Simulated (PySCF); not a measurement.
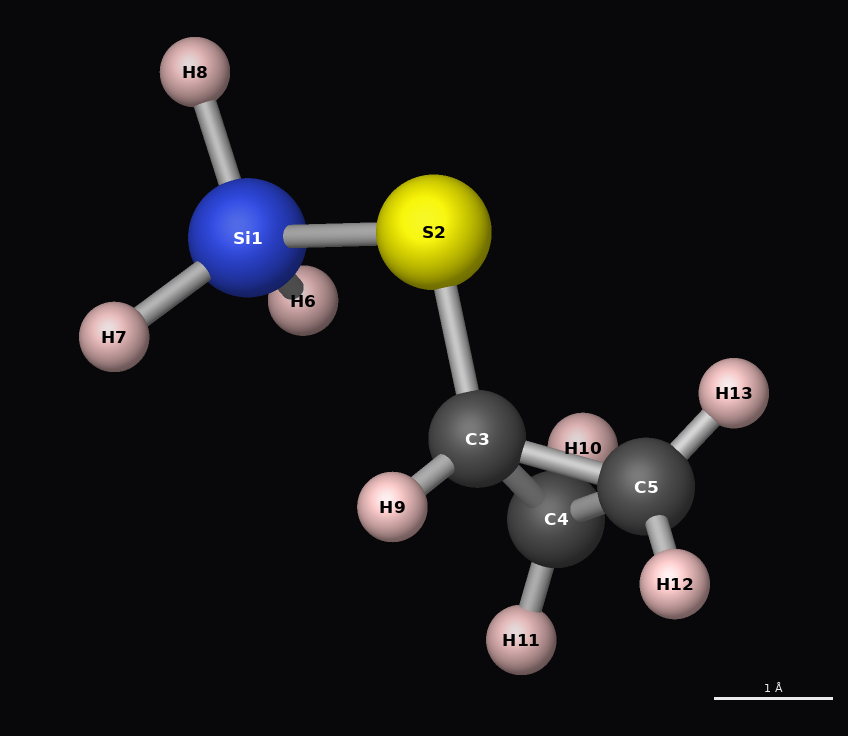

Atoms carry their numbers in the input. The geometry was computed by an optimisation with PBE0-D3(BJ)/def2-SVP. No frequency run is at hand to confirm it as a minimum.

**How are the neighbours of atom 2 arranged?**

S2 has 2 neighbours (Si1 at 2.14, C3 at 1.80 Å); the arrangement is bent.

**How are the neighbours of atom 1 arranged?**

Si1 has 4 neighbours (S2 at 2.14, H6 at 1.49, H7 at 1.49, H8 at 1.49 Å); the arrangement is tetrahedral.

**What is the dihedral angle S2–C3–C4–C5?**

106° in size, that is anticlinal.

Time and hardware: the PBE0-D3(BJ)/def2-SVP geometry optimisation behind this (13 atoms in its input) needed 30 s of wall time on one thread of Arm Neoverse V1, with a peak memory of 0.51 GiB. The host was shared, so the time is rough.
